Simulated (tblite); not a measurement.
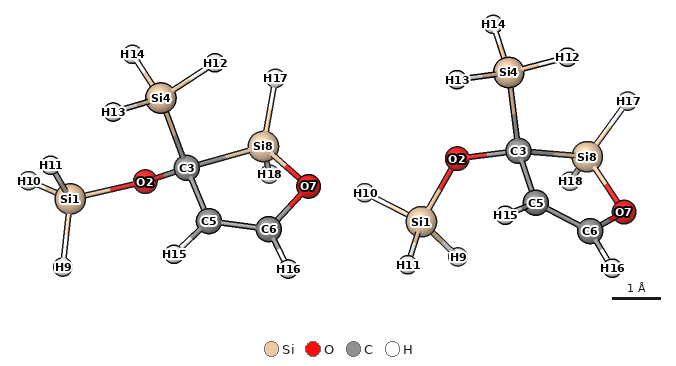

Two geometries of C$_{3}$H$_{10}$O$_{2}$Si$_{3}$, drawn at one scale. One is the start of a relaxation, the other its converged end. A ball-and-stick model, seen face on.

These are results of GFN2-xTB geometry optimisation, gas phase in tblite, not measurements. 

**Which geometry has the lower energy?**

The right one is the relaxed one. The largest move after the best rigid fit is that of H11, 2.18 Å. Largest moves by element: H 2.18 Å, O 1.00 Å, Si 0.64 Å, C 0.62 Å. Near-neighbour distances that change, for instance: Si1–Si4 3.233 → 4.174 Å, O7–Si8 1.750 → 1.651 Å, Si1–O2 1.707 → 1.614 Å, O2–C3 1.359 → 1.430 Å. Among the angles between lasting bonds that change: Si1–O2–C3 115.9° → 130.1°, O2–C3–Si4 111.4° → 101.5°, Si4–C3–Si8 107.1° → 117.0°. Among other motions, torsion angles change about O2–C3 by about 105°, Si1–O2 by about 35°. Over 199 geometry steps the energy falls by 1.076 eV.

The GFN2-xTB geometry optimisation behind this (18 atoms in its input) took 3.3 s of wall time on one thread of Arm Neoverse N1, with a peak memory of 0.18 GiB. The host was shared, so the time is rough.
